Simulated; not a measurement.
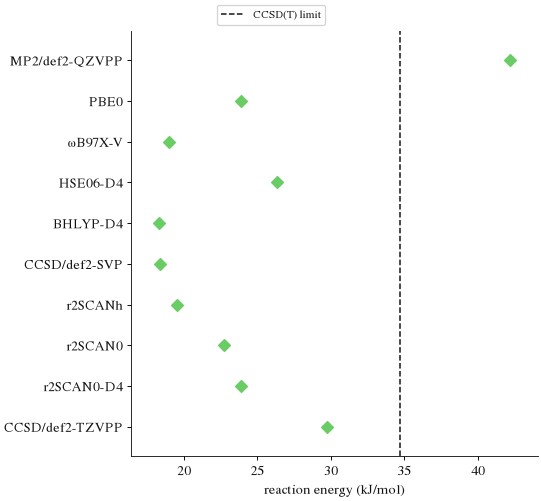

Electronic reaction energy of C₄H₁₀S (CCCCS) + HF (F) → C₃H₇FS (FCCCS) + CH₄ (C) (SMILES in brackets) at several levels (functionals in def2-TZVPP unless a basis is named), isolated molecules at PBE0-D4 triple-zeta geometries, minima by their frequencies, no zero-point or thermal terms. The line is frozen-core CCSD(T) at the basis limit (MP2 extrapolated from triple and quadruple zeta, plus CCSD(T) less MP2 in a smaller set). No dispersion term is added to PBE0, r2SCANh and r2SCAN0. The distance of MP2/def2-QZVPP, CCSD/def2-SVP and CCSD/def2-TZVPP to the limit includes basis error.

> What do zero-point energy and temperature add?

Zero-point change 0.4 kJ/mol; at 298.15 K and 1 bar the CCSD(T) limit plus thermal terms gives an enthalpy of reaction of 33.9 and a free energy of 34.6 kJ/mol (harmonic PBE0-D4 modes, ideal gas).

> What range do the values span, the line included?

From 18.3 kJ/mol (BHLYP-D4) to 42.2 kJ/mol (MP2/def2-QZVPP).

Known limits of this run: one conformer of each flexible molecule.
